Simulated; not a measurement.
# Phonons of Cs (Im-3m, 1 atom in the cell) against volume

Does Cs (Im-3m, 1 atom in the cell) expand much on heating, by its phonons?

Calculated with an electronic-structure code; DFT PBEsol, scalar-relativistic, plane waves, PAW; PAW set soft_1.

### 1. Starting point

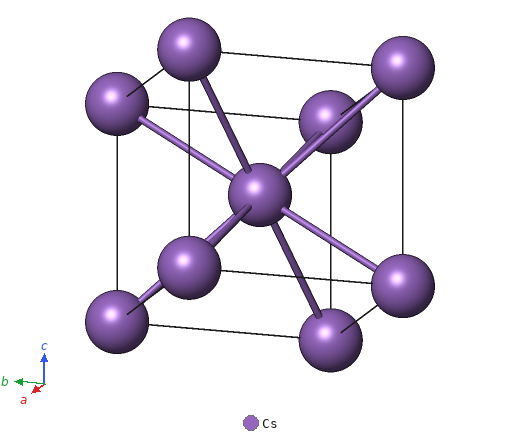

The cell as given, from a free direction (caesium purple). This picture shows the conventional cell, with its axes. Some periodic images of atoms are drawn too.

### 2. Phonons on a q mesh

The cell comes from relaxations at this level that are not shown. Stability and thermal properties need the whole zone. Linear response on a 4×4×4 q mesh gives force constants as far as a supercell of that size would.

Input file input.yaml:

```yaml
crystal:
  lattice:
    - [-3.0049432549, 3.0049432549, 3.0049432549]
    - [3.0049432549, -3.0049432549, 3.0049432549]
    - [3.0049432549, 3.0049432549, -3.0049432549]
  atoms:
    - { symbol: Cs, position: [0.0, 0.0, 0.0] }
kpoints:
  mp_grid: { grid: [12, 12, 12] }
hamiltonian:
  xc: pbesol
  pseudopotentials: { kind: paw, paw: { folder: soft_1 }, xc_functional: pbe }
scf:
  occupations: { method: methfessel_paxton, width: 0.2 }
output:
  eigenvalues: true
phonons:
  method: dfpt
  qmesh: [4, 4, 4]
  temperatures: { t_max: 1000, t_step: 50 }
  qpath:
    path:
      - [[0.0, 0.0, 0.0], [0.5, -0.5, 0.5], [0.0, 0.0, 0.5], [0.0, 0.0, 0.0], [0.25, 0.25, 0.25], [0.5, -0.5, 0.5]]
      - [[0.25, 0.25, 0.25], [0.0, 0.0, 0.5]]
    npoints: 10
```

Command:

```console
dft run input.yaml --threads 4 --pin off --max-ram 10240MiB --backend cpu --events-out ev --progress --plain --runs-dir out
```

Numbers of over 12 decimals in the logs are rounded to 6 here.

The log of the run:

```text
Engine: dft, x86_64-unknown-linux-gnu
Pseudopotentials: kind: paw
Pseudopotential: Cs, paw, valence charge 9, recommended cutoff 420 eV (normal), soft_1/Cs.paw
Functional definition: PBEsol
  exchange = pbesol_x
  correlation = pbesol_c
Crystal: 1 atoms, lattice volume = 108.535 Å³
Basis set: ecut = 420 eV, 2123 PW (Γ), exchange–correlation on 72×72×72 points (8 copies of the dense FFT grid, shifted against one another)
Bands: 9, of which v1, the nominal top of the filled ones, is band 5 counted from 1 (4 counted from 0)
Symmetry: 48 space group operations
k-points: 72 of 1728
Non-local potential: Cs, projectors of the file, l = 0: 3, l = 1: 2, l = 2: 2, l = 3: 2
PAW form: soft (Blöchl's): semilocal exchange-correlation on the pseudo side does not see the compensation charge
PAW frozen core: Cs, regenerated for the run's functional, and the local potential with it (the file was generated under x = pbe(κ = 0.804, μ = 0.219515), c = pbe(β = 0.066725))
PAW one-centre angular grid: Cs, 194 points (default); XC on 64 Gauss nodes
Initial density: superposition of atomic densities (chi_scale 0.1, normalization cell)
Initial wavefunctions: pseudopotential atomic-orbital guess
Functional: x = pbesol(κ = 0.804, μ = 0.123457), c = pbesol(β = 0.046)
SCF iter   1: F=—  HF=-5585.937919 eV  |F-HF|=—  |Δ(HF+E_count)|=         —  Δρ=6.55e-3  dr2=3.26e-2  ethr=3.10e-3  ⟨swp⟩=5.8  Hψ=4898  notcnv=0
preconditioner: auto → Kerker (q_TF=auto, 1.802 Å⁻¹)  [metal: Δε(μ)=0.047 eV  Ē_g=2.775 eV  σ=0.200 eV  W_gap=0.20  n_scr=12 (ndim 8)  ℏωp=3.6 eV  f_vac=0.001  D(μ)=1.50/eV (n_scr^D=12)]
SCF iter   2: F=—  HF=-5585.929570 eV  |F-HF|=—  |Δ(HF+E_count)|=   8.35e-3  S|Δr|=    0.00e0  Δρ=3.63e-3  dr2=1.43e-2  ethr=3.62e-4  ⟨swp⟩=1.0  Hψ=1224  notcnv=0
SCF iter   3: F=—  HF=-5585.924477 eV  |F-HF|=—  |Δ(HF+E_count)|=   5.09e-3  S|Δr|=    0.00e0  Δρ=7.49e-4  dr2=8.99e-4  ethr=1.59e-4  ⟨swp⟩=2.6  Hψ=961  notcnv=0
SCF iter   4: F=—  HF=-5585.924633 eV  |F-HF|=—  |Δ(HF+E_count)|=   1.56e-4  S|Δr|=    0.00e0  Δρ=1.67e-4  dr2=3.35e-5  ethr=9.99e-6  ⟨swp⟩=2.0  Hψ=974  notcnv=0
SCF iter   5: F=—  HF=-5585.924634 eV  |F-HF|=—  |Δ(HF+E_count)|=   9.28e-7  S|Δr|=    0.00e0  Δρ=3.74e-5  dr2=2.49e-6  ethr=3.73e-7  ⟨swp⟩=2.6  Hψ=989  notcnv=0
SCF iter   6: F=—  HF=-5585.924636 eV  |F-HF|=—  |Δ(HF+E_count)|=   1.39e-6  S|Δr|=    0.00e0  Δρ=1.00e-5  dr2=2.13e-7  ethr=2.77e-8  ⟨swp⟩=2.5  Hψ=980  notcnv=0
SCF iter   7: F=—  HF=-5585.924636 eV  |F-HF|=—  |Δ(HF+E_count)|=   1.96e-7  S|Δr|=    0.00e0  Δρ=1.45e-6  dr2=3.55e-9  ethr=2.37e-9  ⟨swp⟩=2.6  Hψ=926  notcnv=0
SCF iter   8: F=—  HF=-5585.924636 eV  |F-HF|=—  |Δ(HF+E_count)|=   7.10e-9  S|Δr|=    0.00e0  Δρ=3.35e-7  dr2=1.69e-10  ethr=3.94e-11  ⟨swp⟩=2.8  Hψ=926  notcnv=0
SCF iter   9: F=-5585.924636 eV  HF=-5585.924636 eV  |F-HF|=2.73e-12  |Δ(HF+E_count)|=  2.44e-10  S|Δr|=    0.00e0  Δρ=2.97e-8  dr2=9.82e-13  ethr=1.00e-12  ⟨swp⟩=4.2  Hψ=2890  notcnv=0
SCF 1 converged in 9 iterations: F = -5585.924636 eV  dr2 = 9.82e-13
  greatest PAW one-centre occupation: 0.931 electrons in one spin orbital (limit 2), on the Cs atom at site 0 (counted from 0), in its partial waves of l = 0
NSCF: frozen V_eff on 72 k-points
NSCF: frozen V_eff on 163 k-points
DFPT response loops at q = (0, 0, 0) (fractional): preconditioner auto → Kerker (q_TF=auto, 1.802 Å⁻¹) (partly filled bands, converged f_vac=0.001); β = 1.00, the filter's whole step (`scf.mixing.beta` (0.50) is not read by the response loops under this deck's `scf.mixing.preconditioner`; to damp them name `kerker` or `kerker_dos`, under which they read `scf.mixing.beta`, and type it under 1.00, their step now; both keys bind the ground state too); Broyden in place of MSR1
NSCF: frozen V_eff on 1872 k-points
DFPT response loops at q = (0, 0, 0.25) (fractional): mixed as the last ones told, above
NSCF: frozen V_eff on 952 k-points
DFPT response loops at q = (0, 0, -0.5) (fractional): mixed as the last ones told, above
NSCF: frozen V_eff on 3456 k-points
DFPT response loops at q = (0, 0.25, 0.25) (fractional): mixed as the last ones told, above
NSCF: frozen V_eff on 524 k-points
DFPT response loops at q = (0.25, 0.25, 0.25) (fractional): mixed as the last ones told, above
NSCF: frozen V_eff on 1020 k-points
DFPT response loops at q = (0.25, 0.25, -0.25) (fractional): mixed as the last ones told, above
NSCF: frozen V_eff on 1872 k-points
DFPT response loops at q = (0.25, -0.5, -0.5) (fractional): mixed as the last ones told, above
NSCF: frozen V_eff on 326 k-points
DFPT response loops at q = (-0.5, -0.5, -0.5) (fractional): mixed as the last ones told, above
SCF converged after 9 iterations
Stability not checked: this state was not tested for a lower state beside it, because cold or Methfessel-Paxton smearing, or corrected tetrahedra, fill the levels in a way that the test cannot read (fill_not_monotonic; see scf.lower_state_search)
Free energy (F): -5585.924636 eV
Harris-Foulkes:  -5585.924636 eV  (|F-HF|=2.73e-12)
Internal energy: -5585.921225 eV  (E = F + TS)
E sigma→0 (E₀):  -5585.923783 eV
Entropy (-TS):   -0.003411 eV (-3.411 meV/atom)
Fermi energy:    2.411707 eV
--- Per-component energies (eV) ---
  E_band       = -90.078762
  E_kinetic    = 142.713463
  E_local      = -378.447821  (includes V_loc(G=0)·N_el)
  E_nonlocal   = 23.850401
  E_hartree    = 132.810217
  E_xc         = -176.659447
  E_vxc        = -135.568555  (∫ρ·V_xc dr)
  E_paw        = -4977.189308  (= ΣΔE_a)
  E_vpaw       = -8.246667  (= ΣTr[D̂ρ^β])
  E_aug_tail   = -0.000004  (compensation charges beyond the density's cutoff)
  E_ewald      = -353.142891
  E_core_change = 0.144164  (= ΣΔE_core)
  E_smearing   = -0.003411  (= −TS)
  E_closure    = 0.000000  (closes the sum)
  Σ components = -5585.924636   (vs F -5585.924636, Δ=0.00e0)
--- Band table (eV; the first three rows and the last of 72) ---
  k-point 0: bands = ["-21.4085", "-8.1114", "-8.1114", "-8.1114", "0.6677", "4.9447", "4.9447", "4.9447", "5.8609"]
  k-point 1: bands = ["-21.4080", "-8.1232", "-8.1152", "-8.1114", "0.7495", "4.8535", "4.8693", "5.0260", "5.7107"]
  k-point 2: bands = ["-21.4063", "-8.1550", "-8.1254", "-8.1115", "0.9861", "4.5731", "4.6421", "5.2672", "5.6146"]
  k-point 71: bands = ["-21.3928", "-8.2306", "-8.2306", "-8.2306", "3.0204", "3.0204", "5.5411", "5.5411", "5.5411"]
--- Phonons (Γ-DFPT): 1 representative perturbation + reference (Σ response iterations 3) ---
  ASR residual: 1.542e-5 → 0.000e0 eV/Å²; symmetrization residual: 2.425e-12 eV/Å²
  ASR residual per site (eV/Å²): 1.54e-5
  Γ frequencies (cm⁻¹): 0.00 0.00 0.00
--- Phonons (arbitrary-q DFPT): 8 irreducible q on the 4×4×4 mesh ---
  q = [0.0000, 0.0000, 0.0000] (star 1, of the zone-centre solve; hermiticity 3.32e-9, symmetrization 1.57e-7): -0.00 -0.00 0.00
  q = [0.0000, 0.0000, 0.2500] (star 12, 2 solved perturbations in 1446 linear systems a pass and spin channel, the states on 936 of 1728 k-point pairs; hermiticity 1.44e-12, symmetrization 4.74e-12): 5.06 15.59 25.10
  q = [0.0000, 0.0000, -0.5000] (star 6, 2 solved perturbations in 756 linear systems a pass and spin channel, the states on 476 of 1728 k-point pairs; hermiticity 1.43e-8, symmetrization 3.76e-9): 6.90 22.19 37.41
  q = [0.0000, 0.2500, 0.2500] (star 24, 2 solved perturbations in 2664 linear systems a pass and spin channel, the states on 1728 of 1728 k-point pairs; hermiticity 4.59e-7, symmetrization 1.36e-12): 13.71 25.70 33.83
  q = [0.2500, 0.2500, 0.2500] (star 2, 1 solved perturbation on 262 of 1728 k-point pairs; hermiticity 3.54e-13, symmetrization 1.73e-12): 27.76 27.76 27.76
  q = [0.2500, 0.2500, -0.2500] (star 6, 2 solved perturbations in 804 linear systems a pass and spin channel, the states on 510 of 1728 k-point pairs; hermiticity 5.34e-13, symmetrization 6.02e-13): 23.14 23.14 25.65
  q = [0.2500, -0.5000, -0.5000] (star 12, 2 solved perturbations in 1446 linear systems a pass and spin channel, the states on 936 of 1728 k-point pairs; hermiticity 4.87e-8, symmetrization 2.40e-8): 23.66 28.90 35.64
  q = [-0.5000, -0.5000, -0.5000] (star 1, 1 solved perturbation on 163 of 1728 k-point pairs; hermiticity 5.28e-8, symmetrization 2.64e-8): 34.31 34.31 34.31
  sum rule: each row above includes the acoustic sum rule's correction from the zone centre's row sums; it moved no ω² by more than (0.18 cm⁻¹)²
  mesh force constants: q→R imaginary residual 0.00e0; ASR residual 1.542e-5 → 0.000e0 eV/Å²; symmetrization residual 1.110e-16 eV/Å²
  interpolated dispersion: 62 rows × 3 modes
  density of states and harmonic sums: on the 16×16×16 q-mesh, interpolated from the force constants of a 4×4×4 supercell (no non-analytic term)
  largest difference from the sums on the solved wave vectors: F 1.14e-2 eV, S 1.53e-5 and C_V 3.98e-6 eV/K
  zero-point energy: 0.004366 eV/cell   skipped modes (ω ≤ 0): 3   left out of the sums: 2.44e-4 of the cell's modes: C_V's classical limit lies that fraction below 3 k_B per atom; for a crystal, a wire or a layer, F and S can be off by more, and a phonons.interpolated_qmesh denser along its periods is the remedy for the sampling
```

Run time: 2.2 min. Hardware: 4 threads of Intel Xeon Platinum 8488C (Sapphire Rapids), shared host; peak memory 3.9 GiB.

In the SCF lines HF is the Harris–Foulkes energy and dr2 the Hartree energy of the density residual, in eV; the loop may stop once dr2 is under the threshold and the program's other checks hold. Hψ counts applications of the Hamiltonian.

Numbers from this step:

```yaml
volume_per_atom: 108.5 Å³
gap_on_the_k_mesh: 0 eV
sum_rule_residual_before_enforcement: 1.54e-5 eV/Å²
lowest_frequency_on_the_path: 0 cm⁻¹
highest_frequency_on_the_path_or_at_a_solved_wavevector: 37.41 cm⁻¹
mean_frequency: 23.5 cm⁻¹
debye_temperature_second_moment: 47 K
logarithmic_mean_frequency: 21.4 cm⁻¹
lowest_mode_on_the_q_mesh_acoustic_modes_at_gamma_apart: 5.06 cm⁻¹
zero_point_energy_per_atom: 4.37 meV
heat_capacity_at_300_k: 24.91 J/(mol atoms K)
vibrational_entropy_at_300_k: 81.72 J/(mol atoms K)
```

Frequencies (cm⁻¹) solved at each irreducible wavevector; negative means imaginary. Frequencies by wavevector, by row:

| q in reciprocal lattice units | star | mode 1 | mode 2 | mode 3 |
| --- | --- | --- | --- | --- |
| 0 0 0 | 1 | 0 | 0 | 0 |
| 0 0 0.25 | 12 | 5.1 | 15.6 | 25.1 |
| 0 0 -0.5 | 6 | 6.9 | 22.2 | 37.4 |
| 0 0.25 0.25 | 24 | 13.7 | 25.7 | 33.8 |
| 0.25 0.25 0.25 | 2 | 27.8 | 27.8 | 27.8 |
| 0.25 0.25 -0.25 | 6 | 23.1 | 23.1 | 25.6 |
| 0.25 -0.5 -0.5 | 12 | 23.7 | 28.9 | 35.6 |
| -0.5 -0.5 -0.5 | 1 | 34.3 | 34.3 | 34.3 |

Symmetry leaves 8 wavevectors to solve. The lowest mode among them, the acoustic zeros apart, lies at q = (0, 0, 0.25) and is real, 5.1 cm⁻¹.

### 3. Relaxing at another volume, volume ratio 0.97

The volume is scaled by 0.97 and held; symmetry leaves nothing to relax, so this is a single point. The modes can then be followed against volume.

input.yaml, the sections that differ from step 2:

```yaml
crystal:
  lattice:
    - [-2.9745882174, 2.9745882174, 2.9745882174]
    - [2.9745882174, -2.9745882174, 2.9745882174]
    - [2.9745882174, 2.9745882174, -2.9745882174]
  atoms:
    - { symbol: Cs, position: [0.0, 0.0, 0.0] }
output:
  forces: true
  stress: true
  eigenvalues: true
# kpoints, hamiltonian, scf: as in step 2
# phonons: removed
```

The log of the run:

```text
[...]
Crystal: 1 atoms, lattice volume = 105.279 Å³
Basis set: ecut = 420 eV, 2093 PW (Γ), exchange–correlation on 72×72×72 points (8 copies of the dense FFT grid, shifted against one another)
Bands: 9, of which v1, the nominal top of the filled ones, is band 5 counted from 1 (4 counted from 0)
Symmetry: 48 space group operations
[...]
k-points: 72 of 1728
[...]
Internal energy: -5585.920338 eV  (E = F + TS)
E sigma→0 (E₀):  -5585.923049 eV
Entropy (-TS):   -0.003615 eV (-3.615 meV/atom)
Fermi energy:    2.549466 eV
[...]
--- Stress (GPa, compression-positive) ---
        0.067346      -0.000000      -0.000000
       -0.000000       0.067346       0.000000
       -0.000000      -0.000000       0.067346
  P = ⅓ Tr σ = 0.0673 GPa (0.673 kbar)
--- Band table (eV; the first three rows and the last of 72) ---
[...]
[key lines of the parts left out:]
SCF converged after 7 iterations
Free energy (F): -5585.923952 eV
```

Wall time 1.3 s (4 threads); peak memory 0.54 GiB; 4 s of CPU time.

Numbers from this step:

- pressure: 0.06735 GPa
- volume per atom: 105.3 Å³

The run ends at a pressure of 0.07 GPa.

### 4. Phonons at the other volume, volume ratio 0.97

The phonons are repeated at this volume on the same k and q meshes.

input.yaml: that of step 3 with these lines changed.

```diff
@@ -15,4 +15,11 @@
 output:
-  forces: true
-  stress: true
   eigenvalues: true
+phonons:
+  method: dfpt
+  qmesh: [4, 4, 4]
+  temperatures: { t_max: 1000, t_step: 50 }
+  qpath:
+    path:
+      - [[0.0, 0.0, 0.0], [0.5, -0.5, 0.5], [0.0, 0.0, 0.5], [0.0, 0.0, 0.0], [0.25, 0.25, 0.25], [0.5, -0.5, 0.5]]
+      - [[0.25, 0.25, 0.25], [0.0, 0.0, 0.5]]
+    npoints: 10
```

The log of the run:

```text
[...]
Crystal: 1 atoms, lattice volume = 105.279 Å³
Basis set: ecut = 420 eV, 2093 PW (Γ), exchange–correlation on 72×72×72 points (8 copies of the dense FFT grid, shifted against one another)
Bands: 9, of which v1, the nominal top of the filled ones, is band 5 counted from 1 (4 counted from 0)
Symmetry: 48 space group operations
k-points: 72 of 1728
[...]
SCF iter   1: F=—  HF=-5585.937588 eV  |F-HF|=—  |Δ(HF+E_count)|=         —  Δρ=6.66e-3  dr2=3.31e-2  ethr=3.10e-3  ⟨swp⟩=5.6  Hψ=4846  notcnv=0
[...]
SCF iter   9: F=-5585.923952 eV  HF=-5585.923952 eV  |F-HF|=1.82e-12  |Δ(HF+E_count)|=  2.32e-10  S|Δr|=    0.00e0  Δρ=2.63e-8  dr2=7.31e-13  ethr=1.00e-12  ⟨swp⟩=4.1  Hψ=2894  notcnv=0
SCF 1 converged in 9 iterations: F = -5585.923952 eV  dr2 = 7.31e-13
[...]
NSCF: frozen V_eff on 72 k-points
[...]
SCF converged after 9 iterations
[...]
Free energy (F): -5585.923952 eV
[...]
Internal energy: -5585.920338 eV  (E = F + TS)
E sigma→0 (E₀):  -5585.923049 eV
Entropy (-TS):   -0.003615 eV (-3.615 meV/atom)
Fermi energy:    2.549473 eV
[...]
--- Band table (eV; the first three rows and the last of 72) ---
[...]
ASR residual: 2.287e-5 → 0.000e0 eV/Å²; symmetrization residual: 3.032e-13 eV/Å²
  ASR residual per site (eV/Å²): 2.29e-5
  Γ frequencies (cm⁻¹): 0.00 0.00 0.00
--- Phonons (arbitrary-q DFPT): 8 irreducible q on the 4×4×4 mesh ---
[...]
interpolated dispersion: 62 rows × 3 modes
[...]
```

Wall time 2.3 min (4 threads); peak memory 3.8 GiB.

This step gave:

```yaml
sum_rule_residual_before_enforcement: 2.29e-5 eV/Å²
highest_frequency_on_the_path_or_at_a_solved_wavevector: 39.2 cm⁻¹
mean_frequency: 24.4 cm⁻¹
debye_temperature_second_moment: 48 K
logarithmic_mean_frequency: 22.2 cm⁻¹
lowest_mode_on_the_q_mesh_acoustic_modes_at_gamma_apart: 5.41 cm⁻¹
zero_point_energy_per_atom: 4.53 meV
vibrational_entropy_at_300_k: 80.78 J/(mol atoms K)
```

Frequencies (cm⁻¹) solved at each irreducible wavevector; negative means imaginary. Frequencies by wavevector, by row:

| q in reciprocal lattice units | star | mode 1 | mode 2 | mode 3 |
| --- | --- | --- | --- | --- |
| 0 0 0 | 1 | 0 | 0 | 0 |
| 0 0 0.25 | 12 | 5.4 | 16 | 26.1 |
| 0 0 -0.5 | 6 | 7.4 | 22.7 | 39.2 |
| 0 0.25 0.25 | 24 | 14.2 | 26.7 | 35.3 |
| 0.25 0.25 0.25 | 2 | 29 | 29 | 29 |
| 0.25 0.25 -0.25 | 6 | 23.8 | 23.8 | 26.9 |
| 0.25 -0.5 -0.5 | 12 | 24.5 | 29.7 | 37 |
| -0.5 -0.5 -0.5 | 1 | 35.4 | 35.4 | 35.4 |

The highest frequency on the path or at a solved wavevector is 39.2 cm⁻¹, +1.8 cm⁻¹ against the base run.

(Continued in part 2 of 2.)

[Logs are printed without paths, hosts, clocks, repeated set-up lines and the standing remarks that a program may print on its own settings, such as how far it seeks lower states.]

[Hosts, paths, dates, database ids (printed as entryN), source tags and the programs' standing remarks are cut or masked in the printed files.]
